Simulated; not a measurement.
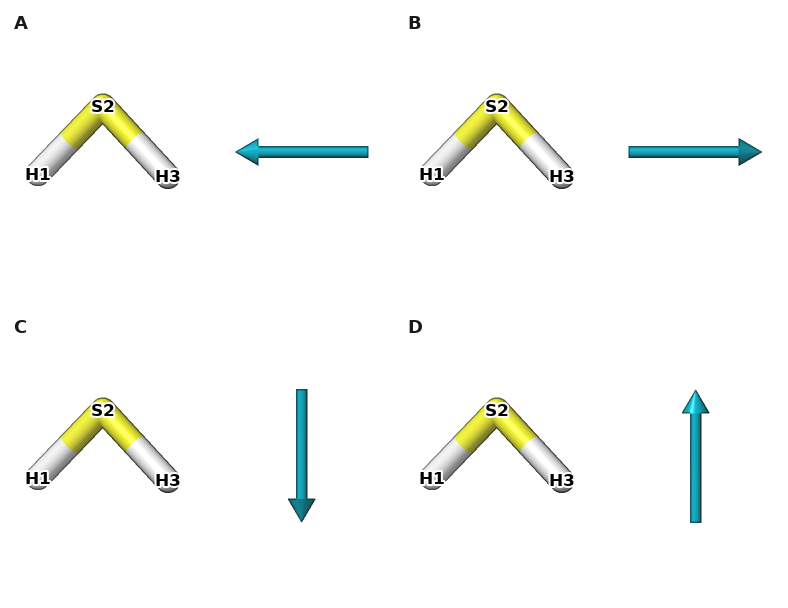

The same molecule four times, each with an arrow. Computed geometry: PBE0-D4/def2-TZVP optimisation. Method: RKS PBE0-D4/def2-TZVP.

> Which arrow points along the dipole moment, from the negative to the positive end?

C. The dipole moment is 1.16 D; it points from the side of S2 to the side of H1, H3 (the outermost atoms at the two ends).

The PBE0-D4/def2-TZVP vibrational analysis behind this (3 atoms in its input) took 1.2 s on 4 threads of Arm Neoverse V2. The host was shared, and the program was a development build.
